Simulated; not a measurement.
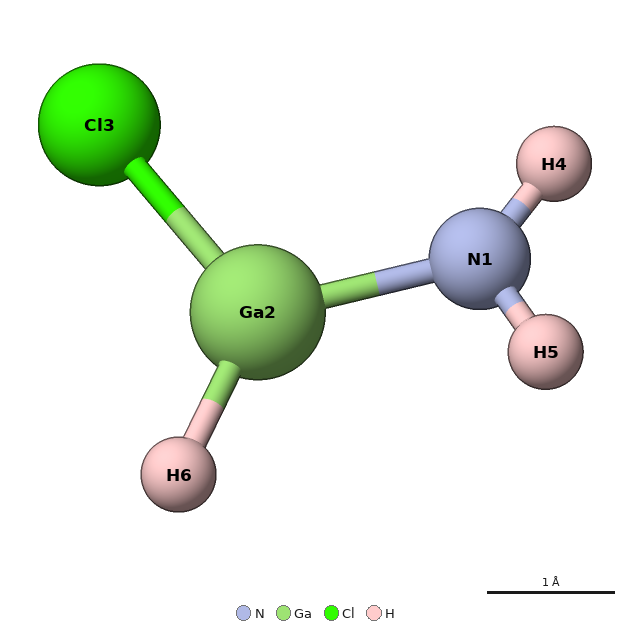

Figure made from data computed with an electronic-structure code.

Orthographic view with a scale bar. Geometry: moved along internal coordinates away from the minimum.

Reconstruct the coordinates (Å) as seen: x to the right, y up, z towards the viewer, origin at the mean of the atomic positions.

```xyz
6
ClGaH3N
N    1.00   0.17   0.03
Ga  -0.75  -0.25   0.04
Cl  -2.00   1.23  -0.89
H    1.59   0.92  -0.30
H    1.52  -0.56   0.48
H   -1.37  -1.53   0.64
```

The run behind this (6 atoms in its input) took 1.6 s (wall time) on 2 threads (processor not recorded). The program was a development build.
